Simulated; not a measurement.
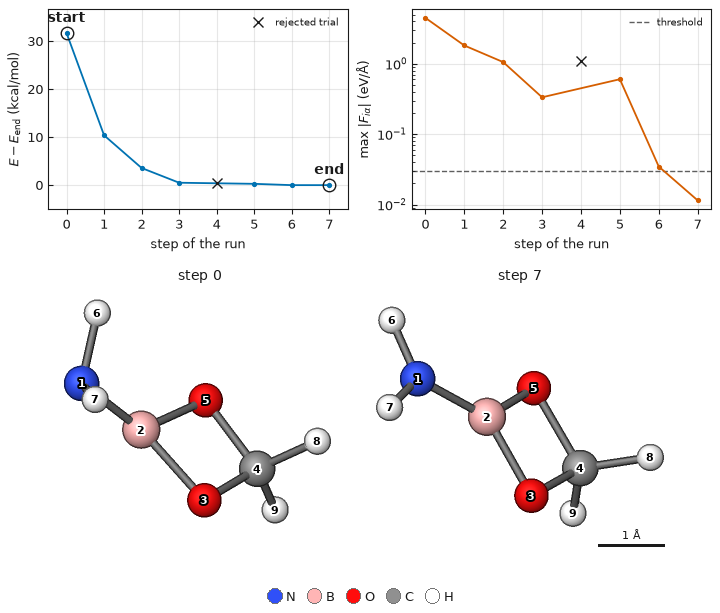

First and last geometry of a relaxation of CH4BNO2 (coarse preliminary run), with the history of the run. Style: ball-and-stick. Shown from a free direction.

The start comes from a force field.

Computed with RKS PBE-D4/def2-SVP.

Input file:
```yaml
crystal:
  periodic: [false, false, false]
  atoms:
    - {symbol: N, position_ang: [0.177300, 1.334100, -1.389600]}
    - {symbol: B, position_ang: [0.460100, 0.473700, -0.225100]}
    - {symbol: O, position_ang: [0.619800, -1.000500, -0.148900]}
    - {symbol: C, position_ang: [0.075700, -0.991700, 1.065900]}
    - {symbol: O, position_ang: [-0.143000, 0.350200, 1.116400]}
    - {symbol: H, position_ang: [-0.752800, 1.899100, -1.158900]}
    - {symbol: H, position_ang: [-0.064300, 0.757900, -2.206300]}
    - {symbol: H, position_ang: [-0.943500, -1.504500, 1.000800]}
    - {symbol: H, position_ang: [0.659200, -1.364600, 1.928600]}
basis:
  gaussian: {orbitals: def2-SVP}
hamiltonian: {xc: pbe, dispersion: d4}
relax: {f_tol: 0.03, max_steps: 200}
```

**Did the run converge, and what did it change?**

It converged. Over 6 accepted moves (7 points after the start) the energy falls by 31.7 kcal/mol. The largest force component goes from 4.5 to 0.011 eV/Å. The line search rejected the trial step at point 4 of the run, counted from 0. The atom that moves furthest after the best rigid fit is B2 (0.51 Å). Largest moves by element: B 0.51 Å, H 0.44 Å, O 0.26 Å, N 0.26 Å, C 0.06 Å. Among the contacts that change: O3–C4 1.331 → 1.433 Å, N1–H6 1.112 → 1.018 Å, B2–O3 1.485 → 1.408 Å, N1–B2 1.475 → 1.402 Å. Bond angles that change, for instance: B2–N1–H6 107.0° → 122.4°, O3–B2–O5 85.1° → 97.9°, B2–N1–H7 110.2° → 122.4°. The run took roughly 40 core-seconds on a shared host.
